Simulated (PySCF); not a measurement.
## Run report: C6H11N, NMR shielding calculation

C6H11N (2-ethylbutanenitrile), computed with GIAO BP86/6-31G NMR shielding, non-relativistic, gas phase (PySCF 2.14.0).

The geometry comes from this level: GFN2-xTB. It belongs to a series of runs on one base structure; here: BP86/6-31G; conv 1e-07. Figures and captions count atoms from 1; the log counts them from 0 in places.

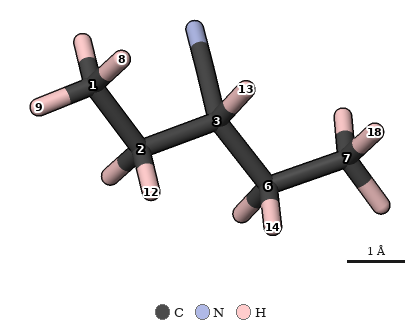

*The structure (stick view, seen at a tilt; atoms are numbered from 1 in the order of the input).*

Bond lengths as drawn: C–C 1.44 to 1.54 Å, C–H 1.09 to 1.10 Å and C–N 1.14 Å.

Input
```
{"job": {"kind": "nmr", "xc": "BP86", "basis": "6-31G", "pop": true, "scf": {"conv": 1e-07}}, "charge": 0, "multiplicity": 1}
C     -2.514937     0.116714     0.400427
C     -1.332327    -0.135548    -0.526756
C      0.012210    -0.013516     0.209086
C      0.179326     1.342026     0.679273
N      0.311720     2.423450     1.026479
C      1.198278    -0.390530    -0.693364
C      2.516857    -0.393258     0.070149
H     -2.532236    -0.612599     1.208212
H     -3.449199     0.039925    -0.150411
H     -2.453265     1.111438     0.836762
H     -1.353832     0.579358    -1.352667
H     -1.405430    -1.139827    -0.950885
H      0.004399    -0.673714     1.085871
H      1.012328    -1.382803    -1.111150
H      1.255442     0.317959    -1.523135
H      2.711523     0.587127     0.499674
H      3.337657    -0.646409    -0.596154
H      2.492727    -1.123475     0.876933
```

The first line tells a small driver script what to run in PySCF; the rest is the geometry in Å.

Machine: 1 CPU thread, shared host.

Run as:
```bash
OMP_NUM_THREADS=1 python <driver script> task.json out
```

The program's output
```
final grid: 137336 points
cycle   1  E = -289.8112726657  dE =  5.391e-01  |g| = 6.295e-01  |ddm| = 3.850e+00
cycle   2  E = -289.5623036564  dE =  2.490e-01  |g| = 1.198e+00  |ddm| = 1.875e+00
cycle   3  E = -289.8716988450  dE = -3.094e-01  |g| = 4.489e-01  |ddm| = 1.333e+00
cycle   4  E = -289.9183051875  dE = -4.661e-02  |g| = 3.621e-02  |ddm| = 3.992e-01
cycle   5  E = -289.9186096172  dE = -3.044e-04  |g| = 1.265e-02  |ddm| = 6.701e-02
cycle   6  E = -289.9186563308  dE = -4.671e-05  |g| = 2.153e-03  |ddm| = 2.358e-02
cycle   7  E = -289.9186574587  dE = -1.128e-06  |g| = 9.093e-04  |ddm| = 4.044e-03
cycle   8  E = -289.9186577302  dE = -2.715e-07  |g| = 1.430e-04  |ddm| = 1.061e-03
cycle   9  E = -289.9186577366  dE = -6.416e-09  |g| = 2.811e-05  |ddm| = 2.737e-04
converged SCF energy = -289.9186577366

GIAO shielding tensors (ppm)
atom      isotropic    diamagn.    paramagn.     s11        s22        s33       span
  0 C      181.122     245.655     -64.532    169.311    177.396    196.660     27.350
  1 C      164.317     242.724     -78.407    148.940    161.850    182.162     33.222
  2 C      158.366     244.667     -86.301    143.117    153.799    178.183     35.066
  3 C       83.472     264.302    -180.829    -20.274    -18.391    289.081    309.355
  4 N       10.804     338.595    -327.790   -141.562   -126.165    300.140    441.702
  5 C      164.321     242.753     -78.432    148.972    161.852    182.139     33.167
  6 C      181.135     245.655     -64.520    169.301    177.426    196.679     27.378
  7 H       31.865      29.669       2.196     27.904     29.977     37.714      9.810
  8 H       31.661      29.081       2.581     27.132     28.940     38.912     11.779
  9 H       31.103      29.457       1.646     26.416     31.034     35.860      9.444
 10 H       30.969      30.915       0.055     26.715     30.917     35.276      8.561
 11 H       31.141      30.835       0.307     25.823     31.374     36.227     10.405
 12 H       30.539      31.264      -0.725     27.796     29.874     33.946      6.150
 13 H       31.143      30.839       0.304     25.821     31.381     36.226     10.405
 14 H       30.967      30.917       0.050     26.716     30.912     35.274      8.557
 15 H       31.106      29.462       1.644     26.420     31.035     35.863      9.444
 16 H       31.665      29.085       2.580     27.133     28.944     38.919     11.785
 17 H       31.867      29.672       2.195     27.907     29.977     37.717      9.810
```

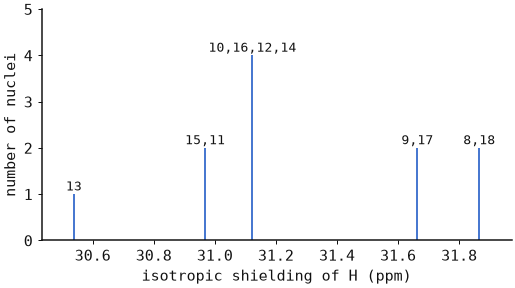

*Isotropic shieldings of the hydrogen nuclei in this fixed geometry, labelled by atom number; shielding grows to the right, so chemical shift grows to the left.*

The least shielded is H13 (30.5 ppm), the most shielded H18 (31.9 ppm).

Summary

- outcome: converged
- total energy: −289.918658 hartree
- HOMO: −7.68 eV
- LUMO: 0.15 eV
- dipole moment: 3.77 D
- isotropic shielding, C: 83.5 to 181.1 ppm
- isotropic shielding, N: 10.8 ppm
- isotropic shielding, H: 30.5 to 31.9 ppm
- wall time: 14 s
- peak memory: 0.51 GiB

Settings chosen away from the usual ones: BP86/6-31G; conv 1e-07.

Hardware used: one thread of Arm Neoverse V1. The machine was shared with other jobs.
